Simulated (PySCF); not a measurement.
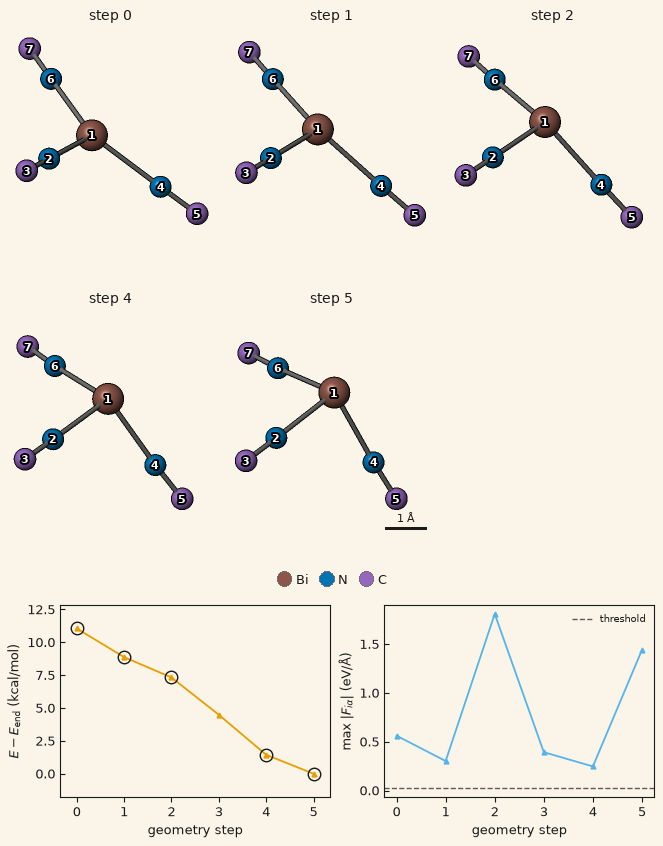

Frames of a relaxation of C3BiN3 (charge +2), marked on the history of the run. Style: ball-and-stick. Shown from a free direction.

The start is a saddle point found before, displaced along its imaginary mode.

Level of theory: RKS r2SCAN, Bi def2-SVP with ECP60, N def2-SVP, C def2-SVP; non-relativistic Hamiltonian with scalar-relativistic core potentials; density fitting (PySCF).

Input
```
mol = gto.M(atom='''
Bi    -0.00000     0.00000     0.07232
N      2.24892    -0.00002    -0.14550
C      3.44088    -0.00004    -0.25000
N     -1.12444     1.94764    -0.14550
C     -1.72041     2.97991    -0.25000
N     -1.12448    -1.94761    -0.14550
C     -1.72047    -2.97987    -0.25000''',
    basis={'Bi': 'def2-SVP', 'N': 'def2-SVP', 'C': 'def2-SVP'},
    ecp={'Bi': 'def2-SVP'},
    charge=2, spin=0)
mf = dft.RKS(mol, xc='R2SCAN')
mf.grids.atom_grid = (50, 194)  # f atoms: at least (60, 302), unpruned
mf = mf.density_fit()  # Bi def2-universal-JKFIT, N def2-universal-JKFIT, C def2-universal-JKFIT
mf.conv_tol = 1e-08; mf.max_cycle = 55
mf.kernel(dm0)
# quasi-Newton relaxation in Cartesian coordinates to a largest gradient under 0.00045 Eh/bohr, steps kept in the point group
```

Command:
```bash
OMP_NUM_THREADS=2 python run.py
```

Describe the path.

The run was cut off at its time limit before the relaxation converged, so the last structure is only a point on the way. Bi1 moves most after the best rigid fit: 0.92 Å. Largest moves by element: Bi 0.92 Å, C 0.54 Å, N 0.29 Å. Near-neighbour distances that change, for instance: Bi1–N2 2.259 → 2.240 Å. Among the angles between lasting bonds that change: N2–Bi1–N4 119.1° → 98.7°, Bi1–N4–C5 179.5° → 177.3°. The energy falls by 11.1 kcal/mol in 5 geometry steps. The largest force component goes from 0.56 to 1.4 eV/Å. Cost: 12 min on 2 threads of Intel(R) Xeon(R) Processor @ 2.50GHz (Skylake/Cascade Lake), on a shared host, peak memory 1 GiB. From step 0 to 1: Bi1 moves most (0.21 Å), energy −2.18 kcal/mol. From step 1 to 2: Bi1 moves most (0.26 Å), energy −1.55 kcal/mol. From step 2 to 4: Bi1 moves most (0.22 Å), energy −5.89 kcal/mol. From step 4 to 5: Bi1 moves most (0.22 Å), energy −1.44 kcal/mol.

```
step  E − E(0), kcal/mol  largest force component, eV/Å
   0                0.00                         0.5617
   1               -2.18                         0.3018
   2               -3.73                         1.8092
   3               -6.57                         0.3926
   4               -9.61                         0.2466
   5              -11.05                         1.4410
```
